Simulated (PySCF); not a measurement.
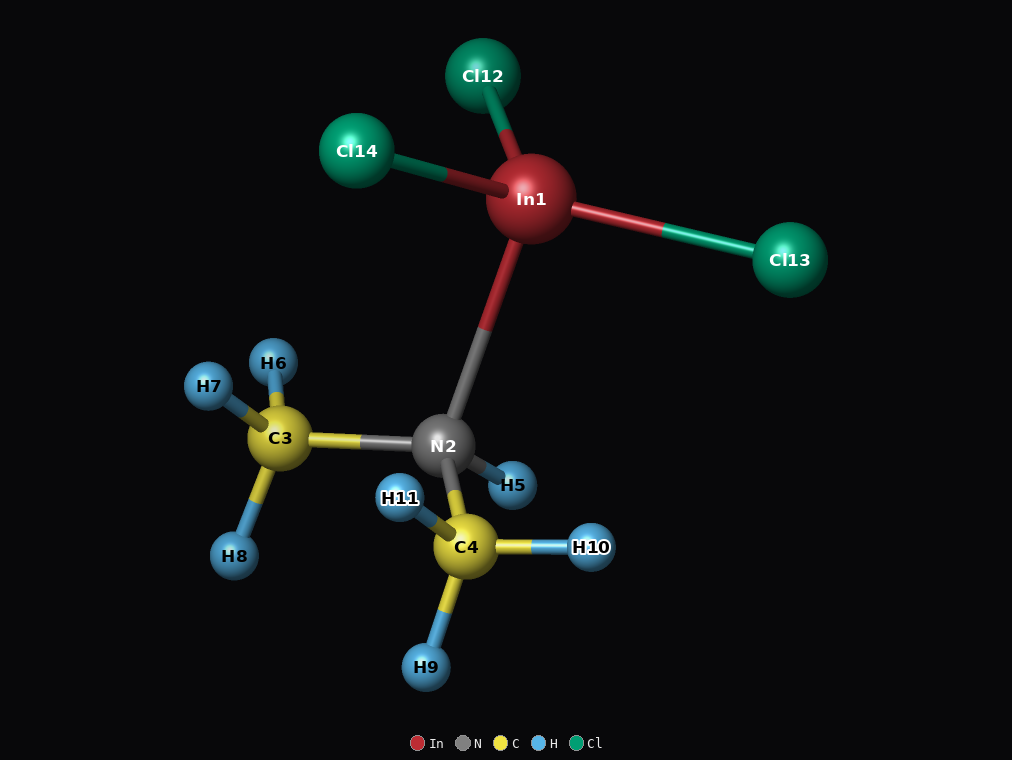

Atoms carry their numbers in the input. Computed geometry: PBE0-D3(BJ)/def2-SVP optimisation. No frequency run is at hand to confirm it as a minimum.

Give the bond lengths.

```tsv
bond	length (Å)
In1–N2	2.283
In1–Cl12	2.352
In1–Cl13	2.348
In1–Cl14	2.353
N2–C3	1.466
N2–C4	1.467
N2–H5	1.022
C3–H6	1.099
C3–H7	1.100
C3–H8	1.102
C4–H9	1.102
C4–H10	1.099
C4–H11	1.099
```

The PBE0-D3(BJ)/def2-SVP geometry optimisation behind this (14 atoms in its input) took 2.9 min of wall time on one thread of Arm Neoverse V1, with a peak memory of 0.66 GiB. The host was shared with other jobs, which can slow a run.
